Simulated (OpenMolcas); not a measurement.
# Single-point calculation of ZnHSF (part 1 of 2)

System: ZnHSF, SMILES [F][Zn][SH].
Method: CASSCF/6-31G* (OpenMolcas 26.06).

The geometry comes from this level: PBE0-D4/def2-TZVP.

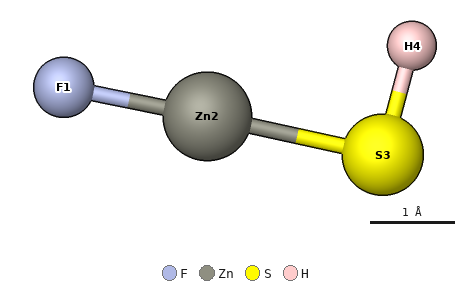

Fig. 1: The input geometry (ball-and-stick view, seen on its broad side; atoms are numbered from 1 in the order of the input). Sticks mark near contacts. Bond lengths as drawn: F–Zn 1.75 Å, H–S 1.35 Å and S–Zn 2.14 Å.

**Input file**
```
* FHSZn CASSCF
>>> EXPORT MOLCAS_PRINT=2
&GATEWAY
Coord
4
angstrom
F       -0.398300       0.262000       2.366700
Zn      -0.313000       0.146600       0.625200
S       -0.240000       0.017700      -1.511000
H        1.006900      -0.486700      -1.501200
Basis
6-31G*
Group
NoSym
&SEWARD
&RASSCF
FileOrb
$CurrDir/step2.RasOrb
Spin
1
Nactel
4 0 0
Inactive
26
Ras2
4
OrbListing
Nothing
&CASVB
```

Hardware: 1 thread of Arm Neoverse V1, 24 GiB of memory available, shared host.

Launched with:
```bash
export MOLCAS_MEM=1860
pymolcas step20.input > step20.log
```

**Log**
```
--- Start Module: gateway ---

                                              &GATEWAY

                       available to each process: 1.9 GB of memory, 1 thread

++    Symmetry information:
      ---------------------

                    Character Table for C1

                             E
                    a        1  x, y, xy, Rz, z, xz, Ry, yz, Rx, I
--

++    Basis set information:
      ----------------------

      Basis set label: F.6-31G**....

      Electronic valence basis set:
      ------------------
      Associated Effective Charge   9.000000 au
      Associated Actual Charge      9.000000 au
      Nuclear Model: Point charge

      Shell  nPrim  nBasis  Cartesian Spherical Contaminant
         s      10       3        X
         p       4       2        X
         d       1       1        X

      Basis set label: ZN.6-31G**....

      Electronic valence basis set:
      ------------------
      Associated Effective Charge  30.000000 au
      Associated Actual Charge     30.000000 au
      Nuclear Model: Point charge

      Shell  nPrim  nBasis  Cartesian Spherical Contaminant
         s      22       5        X
         p      16       4        X
         d       4       2        X
         f       1       1                 X

      Basis set label: S.6-31G**....

      Electronic valence basis set:
      ------------------
      Associated Effective Charge  16.000000 au
      Associated Actual Charge     16.000000 au
      Nuclear Model: Point charge

      Shell  nPrim  nBasis  Cartesian Spherical Contaminant
         s      16       4        X
         p      10       3        X
         d       1       1        X

      Basis set label: H.6-31G....

      Electronic valence basis set:
      ------------------
      Associated Effective Charge   1.000000 au
      Associated Actual Charge      1.000000 au
      Nuclear Model: Point charge

      Shell  nPrim  nBasis  Cartesian Spherical Contaminant
         s       4       2        X
--

++    Molecular structure info:
      -------------------------

                    ************************************************
                    **** Cartesian Coordinates / bohr, angstrom ****
                    ************************************************

     Center  Label                x              y              z                     x              y              z
        1      F1              -0.752678       0.495108       4.472415             -0.398300       0.262000       2.366700
        2      ZN2             -0.591484       0.277034       1.181457             -0.313000       0.146600       0.625200
        3      S3              -0.453534       0.033448      -2.855376             -0.240000       0.017700      -1.511000
        4      H4               1.902765      -0.919730      -2.836857              1.006900      -0.486700      -1.501200

                    ***************************************
                    *    InterNuclear Distances / bohr    *
                    ***************************************

               1 F1            2 ZN2           3 S3            4 H4
    1 F1       0.000000
    2 ZN2      3.302112        0.000000
    3 S3       7.348411        4.046527        0.000000
    4 H4       7.904340        4.878562        2.541857        0.000000

                    *******************************************
                    *    InterNuclear Distances / angstrom    *
                    *******************************************

               1 F1            2 ZN2           3 S3            4 H4
    1 F1       0.000000
    2 ZN2      1.747403        0.000000
    3 S3       3.888611        2.141330        0.000000
    4 H4       4.182797        2.581624        1.345093        0.000000
--

            Nuclear Potential Energy            233.56472552 au

--- Stop Module: gateway /rc=_RC_ALL_IS_WELL_ ---

--- Start Module: seward ---

                                              &SEWARD

                       available to each process: 1.9 GB of memory, 1 thread

               SEWARD will generate:
                  Multipole Moment integrals up to order  2
                  Kinetic Energy integrals
                  Nuclear Attraction integrals (point charge)
                  One-Electron Hamiltonian integrals
                  Velocity integrals
                  Orbital angular momentum around ( -0.5582   0.2352   0.5724 )
                  Velocity quadrupole around ( -0.5582   0.2352   0.5724 )
                  Two-Electron Repulsion integrals

                   Integrals are discarded if absolute value <: 1.00E-14
                   Integral cutoff threshold is set to       <: 1.00E-16

            Nuclear Potential Energy            233.56472552 au

      Basis set specifications :
      Symmetry species         a
      Basis functions           72

 Failed to generate input file to MOLDEN
 No mixing allowed of spherical and cartesian d, f, g-functions
--- Stop Module: seward /rc=_RC_ALL_IS_WELL_ ---
--- Module seward spent 1 second ---

--- Start Module: rasscf ---

                                              &RASSCF

                       available to each process: 1.9 GB of memory, 1 thread

      Header of the ONEINT file:
      --------------------------

      OrdInt status: non-squared

      Cartesian coordinates in angstrom:
      -----------------------------------------------------
      No.  Label        X            Y            Z
      -----------------------------------------------------
       1   F1        -0.39830000   0.26200000   2.36670000
       2   ZN2       -0.31300000   0.14660000   0.62520000
       3   S3        -0.24000000   0.01770000  -1.51100000
       4   H4         1.00690000  -0.48670000  -1.50120000
      -----------------------------------------------------
      Nuclear repulsion energy =  233.56472552

++    Wave function specifications:
      -----------------------------

      Number of closed shell electrons          52
      Number of electrons in active shells       4
      Max number of holes in RAS1 space          0
      Max nr of electrons in RAS3 space          0
      Number of inactive orbitals               26
      Number of active orbitals                  4
      Number of secondary orbitals              42
      Spin quantum number                      0.0
      State symmetry                             1
--

++    Orbital specifications:
      -----------------------

      Symmetry species                           1
                                                 a
      Frozen orbitals                            0
      Inactive orbitals                         26
      Active orbitals                            4
      RAS1 orbitals                              0
      RAS2 orbitals                              4
      RAS3 orbitals                              0
      Secondary orbitals                        42
      Deleted orbitals                           0
      Number of basis functions                 72
--

++    CI expansion specifications:
      ----------------------------

      Number of CSFs                            20
      Number of spin combinations               21
      Number of determinants                    36
      Number of root(s) required                 1
      Root chosen for geometry opt.              1
      CI root used                               1

      highest root included in the CI            1
      max. size of the explicit Hamiltonian     20
--

++    Optimization specifications:
      ----------------------------

      RASSCF algorithm: Conventional
      Maximum number of macro iterations       200
      Maximum number of SX iterations          100
      Threshold for RASSCF energy            1.000E-08
      Threshold for max MO rotation          1.000E-01
      Threshold for max BLB element          1.000E-04
      Level shift parameter                  5.000E-01
      Make Quasi-Newton update
--

      The MO-coefficients are taken from the file:
      step2.RasOrb
      Title: RASSCF average (pseudo-natural) orbitals

      Total molecular charge    0.00

      ************************************************************************************************************************
      *                                            Wave function control section                                             *
      ************************************************************************************************************************

                                         RASSCF iterations: Energy and convergence statistics
                                         ----------------------------------------------------

          iter iter root      energy       change     param      element    value   shift minimum  type update hh:mm:ss
 Nr of preliminary CI iterations:   1
      Total energies have been shifted. Add                -2000.00 au
        1   1    4    1  -275.11477908    0.00E+00   1.13E-05   26  30 1 -3.43E-06   0.04   0.00    SX    NO    0:00:00
        2   1    4    1  -275.11477908   -1.20E-10   4.44E-06   26  30 1 -1.98E-06   0.04   0.00    SX    NO    0:00:00
        3   1    4    1  -275.11477908   -2.91E-11  -2.20E-06   26  30 1 -1.10E-06   0.04   0.00    SX    NO    0:00:00
        4   1    3    1  -275.11477908   -9.09E-13  -1.72E-06   26  30 1 -6.11E-07   0.04   0.00    SX    NO    0:00:00
      Convergence after  4 iterations
        5   1    3    1  -275.11477908    1.36E-12  -1.72E-06   26  30 1 -3.89E-07   0.04   0.00    SX    NO    0:00:00

      ************************************************************************************************************************
                                                      Wave function printout:
                       occupation of active orbitals, and spin coupling of open shells (u,d: Spin up or down)
      ************************************************************************************************************************

      Note: transformation to natural orbitals
      has been made, which may change the order of the CSFs.

      printout of CI-coefficients larger than  0.05 for root  1
      energy=   -2275.114779
      conf/sym  1111     Coeff  Weight
             1  2200  -0.99030 0.98070
             8  2002   0.09780 0.00956
            12  0220   0.05429 0.00295
```

The OpenMolcas run behind this (4 atoms in its input) took 4.2 s on one thread of Arm Neoverse V1. The machine was shared, so the time is rough.
